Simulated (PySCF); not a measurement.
**Two runs on C4H12S3Si**

System: C4H12S3Si (MeSi(SMe)3), SMILES CS[Si](C)(SC)SC.
Method of the first run: GIAO PBE0/def2-SVP NMR shielding, non-relativistic, gas phase (PySCF 2.14.0).

The geometry comes from this level: PBE0-D3(BJ)/def2-SVP. Text and figures count atoms from 1; the logs count them from 0 in places.

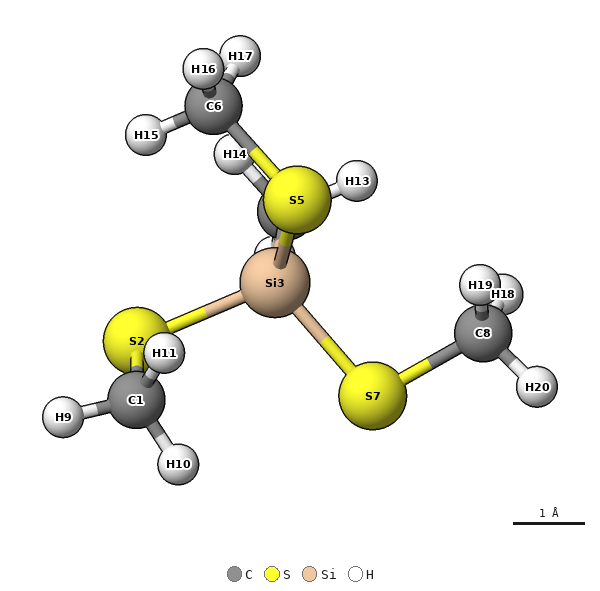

Fig. 1: The input geometry (ball-and-stick view, seen at a tilt; atoms are numbered from 1 in the order of the input).

Input, the first run:
```
{"job": {"kind": "nmr", "xc": "PBE0", "basis": "def2-SVP", "pop": true}, "charge": 0, "multiplicity": 1}
C     -2.546444    -1.546618     0.461725
S     -1.812462    -0.980491    -1.107686
Si     0.090343    -0.299494    -0.420248
C      0.961000     0.440717    -1.897890
S     -0.136982     1.117612     1.180692
C     -0.939541     2.477007     0.269151
S      1.112685    -1.973193     0.430134
C      2.588794    -1.175222     1.146845
H     -3.621538    -1.677575     0.282227
H     -2.106283    -2.502686     0.774158
H     -2.390875    -0.792717     1.246420
H      1.061138    -0.317318    -2.689206
H      1.965411     0.786421    -1.610154
H      0.400421     1.297941    -2.300720
H     -1.752192     2.088235    -0.361854
H     -1.364656     3.158730     1.017547
H     -0.216750     3.029840    -0.346782
H      3.257465    -0.794263     0.362398
H      2.312365    -0.358981     1.827536
H      3.117686    -1.952644     1.714328
```

The first line tells a small driver script what to run in PySCF; the rest is the geometry in Å.

Hardware: 1 CPU thread, shared host.

Output (the first run):
```
coarse grid: 18280 points
cycle   1  E = -1642.2969022004  dE =  4.249e-01  |g| = 3.880e-01  |ddm| = 4.457e+00
cycle   2  E = -1642.3015083214  dE = -4.606e-03  |g| = 3.784e-01  |ddm| = 1.040e+00
cycle   3  E = -1642.3406898708  dE = -3.918e-02  |g| = 5.683e-02  |ddm| = 5.208e-01
cycle   4  E = -1642.3416025534  dE = -9.127e-04  |g| = 1.960e-02  |ddm| = 1.088e-01
cycle   5  E = -1642.3417139943  dE = -1.114e-04  |g| = 6.186e-03  |ddm| = 3.355e-02
cycle   6  E = -1642.3417244993  dE = -1.051e-05  |g| = 1.132e-03  |ddm| = 7.999e-03
cycle   7  E = -1642.3417248399  dE = -3.406e-07  |g| = 2.617e-04  |ddm| = 1.842e-03
final grid: 156464 points
cycle   8  E = -1642.5062347346  dE = -2.464e-05  |g| = 1.077e-02  |ddm| = 3.816e-02
cycle   9  E = -1642.5062163362  dE =  1.840e-05  |g| = 1.348e-02  |ddm| = 2.514e-02
cycle  10  E = -1642.5062656549  dE = -4.932e-05  |g| = 5.744e-04  |ddm| = 1.434e-02
cycle  11  E = -1642.5062657527  dE = -9.779e-08  |g| = 1.333e-04  |ddm| = 9.646e-04
cycle  12  E = -1642.5062657571  dE = -4.407e-09  |g| = 5.463e-05  |ddm| = 2.186e-04
cycle  13  E = -1642.5062657580  dE = -8.085e-10  |g| = 1.065e-05  |ddm| = 6.890e-05
converged SCF energy = -1642.5062657580

GIAO shielding tensors (ppm)
atom      isotropic    diamagn.    paramagn.     s11        s22        s33       span
  0 C      180.791     246.153     -65.362    170.567    172.480    199.327     28.760
  1 S      726.763    1058.058    -331.295    648.898    667.651    863.738    214.840
  2 Si     352.530     884.241    -531.711    311.168    354.171    392.251     81.083
  3 C      191.879     249.930     -58.051    183.040    191.429    201.169     18.129
  4 S      733.145    1059.607    -326.462    642.834    681.812    874.788    231.955
  5 C      182.024     246.923     -64.899    170.952    174.898    200.223     29.271
  6 S      713.985    1058.254    -344.269    626.357    697.101    818.497    192.140
  7 C      181.074     246.073     -64.999    169.007    175.351    198.863     29.856
  8 H       29.770      28.442       1.327     23.701     26.331     39.276     15.575
  9 H       29.431      29.932      -0.500     23.215     27.989     37.089     13.874
 10 H       29.089      31.066      -1.977     22.650     30.237     34.381     11.731
 11 H       31.001      29.764       1.237     26.597     28.234     38.172     11.575
 12 H       30.838      31.233      -0.396     26.545     28.702     37.266     10.721
 13 H       30.789      31.295      -0.506     25.872     29.803     36.691     10.819
 14 H       29.356      30.965      -1.609     23.042     29.693     35.332     12.290
 15 H       29.744      29.004       0.740     23.736     26.367     39.129     15.393
 16 H       29.804      30.547      -0.742     23.903     27.644     37.866     13.963
 17 H       29.588      29.996      -0.408     23.949     27.636     37.178     13.230
 18 H       29.401      31.122      -1.720     22.197     30.557     35.451     13.254
 19 H       29.716      28.367       1.350     23.659     26.423     39.066     15.407
```

The second run used a changed input.

The two runs side by side:

| quantity | the first run | the second run |
| --- | --- | --- |
| outcome | converged | converged |
| total energy (hartree) | −1642.506266 | −1640.967431 |
| HOMO (eV) | −6.73 | −7.12 |
| LUMO (eV) | 0.57 | 0.41 |
| dipole moment (D) | 1.84 | 2.40 |
| shielding of C1 (ppm) | 180.8 | 177.5 |
| shielding of S2 (ppm) | 726.8 | 736.7 |
| shielding of Si3 (ppm) | 352.5 | 269.2 |
| shielding of S5 (ppm) | 733.1 | 751.1 |
| shielding of C6 (ppm) | 182.0 | 179.0 |
| shielding of S7 (ppm) | 714.0 | 722.4 |
| shielding of C8 (ppm) | 181.1 | 177.6 |
| SCF iterations | 13 | 12 |
| basis functions | 188 | 112 |
| wall time (shared host) | 42 s | 19 s |

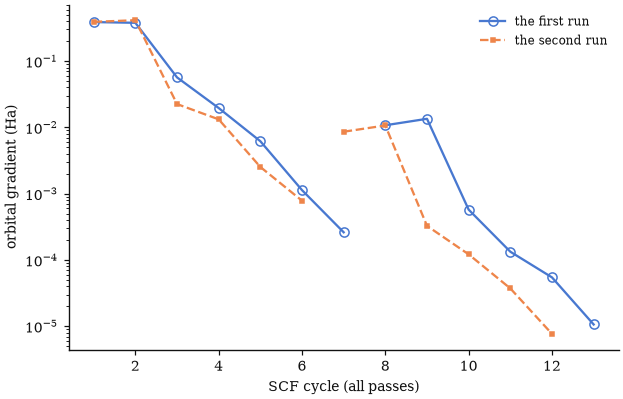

Fig. 2: Convergence of the two runs: orbital gradient against the SCF cycle. A break in a curve parts two SCF passes (coarse and final grid). The first run takes 13 cycles in all, and the second run takes 12.

Which change of the input explains these differences?

The change (lines with − go, lines with + come):
```diff
-"basis": "def2-SVP"
+"basis": "pcSseg-0"
```

The total energy of the second run is 965.6 kcal/mol higher, which measures the change of settings and not a stability. The HOMO goes from −6.73 to −7.12 eV. The LUMO goes from 0.57 to 0.41 eV. The dipole moment goes from 1.84 to 2.40 D. Of all shieldings, the largest change is that of Si3, by −83.4 ppm. The SCF takes 12 iterations against 13. The basis functions go from 188 to 112.

Output (the second run):
```
coarse grid: 18280 points
cycle   1  E = -1640.7932266802  dE =  4.039e-01  |g| = 3.909e-01  |ddm| = 4.536e+00
cycle   2  E = -1640.7928745085  dE =  3.522e-04  |g| = 4.138e-01  |ddm| = 1.736e+00
cycle   3  E = -1640.8454538910  dE = -5.258e-02  |g| = 2.250e-02  |ddm| = 8.606e-01
cycle   4  E = -1640.8455767426  dE = -1.229e-04  |g| = 1.323e-02  |ddm| = 7.431e-02
cycle   5  E = -1640.8456283917  dE = -5.165e-05  |g| = 2.531e-03  |ddm| = 2.795e-02
cycle   6  E = -1640.8456302411  dE = -1.849e-06  |g| = 7.841e-04  |ddm| = 6.184e-03
final grid: 156464 points
cycle   7  E = -1640.9674107643  dE = -2.022e-05  |g| = 8.607e-03  |ddm| = 3.693e-02
cycle   8  E = -1640.9673996421  dE =  1.112e-05  |g| = 1.069e-02  |ddm| = 2.674e-02
cycle   9  E = -1640.9674305423  dE = -3.090e-05  |g| = 3.270e-04  |ddm| = 1.534e-02
cycle  10  E = -1640.9674305685  dE = -2.622e-08  |g| = 1.216e-04  |ddm| = 6.743e-04
cycle  11  E = -1640.9674305723  dE = -3.776e-09  |g| = 3.725e-05  |ddm| = 2.040e-04
cycle  12  E = -1640.9674305726  dE = -3.606e-10  |g| = 7.679e-06  |ddm| = 5.451e-05
converged SCF energy = -1640.9674305726

GIAO shielding tensors (ppm)
atom      isotropic    diamagn.    paramagn.     s11        s22        s33       span
  0 C      177.475     254.522     -77.048    165.586    166.997    199.840     34.254
  1 S      736.662    1056.684    -320.021    653.081    686.960    869.946    216.864
  2 Si     269.179     878.100    -608.921    220.543    273.657    313.339     92.796
  3 C      191.560     261.547     -69.986    181.359    190.839    202.482     21.123
  4 S      751.058    1056.082    -305.024    652.026    703.803    897.344    245.319
  5 C      178.974     254.372     -75.399    166.467    170.183    200.272     33.805
  6 S      722.383    1056.745    -334.362    628.045    723.787    815.317    187.273
  7 C      177.647     253.812     -76.165    162.839    171.024    199.077     36.239
  8 H       31.064      30.505       0.559     24.856     27.333     41.004     16.148
  9 H       30.865      29.767       1.098     24.432     29.309     38.856     14.424
 10 H       30.725      28.702       2.023     23.708     32.238     36.228     12.521
 11 H       32.486      31.464       1.022     27.572     29.603     40.283     12.711
 12 H       32.478      31.664       0.814     27.663     30.373     39.399     11.737
 13 H       32.231      31.666       0.565     26.700     31.271     38.723     12.023
 14 H       31.004      29.391       1.613     24.343     31.513     37.157     12.814
 15 H       31.003      30.088       0.914     24.779     27.326     40.903     16.124
 16 H       31.323      29.970       1.353     25.340     29.040     39.589     14.249
 17 H       31.120      29.850       1.269     25.356     29.120     38.883     13.527
 18 H       30.875      28.976       1.899     23.367     32.182     37.077     13.710
 19 H       30.939      30.362       0.577     24.612     27.399     40.807     16.195
```
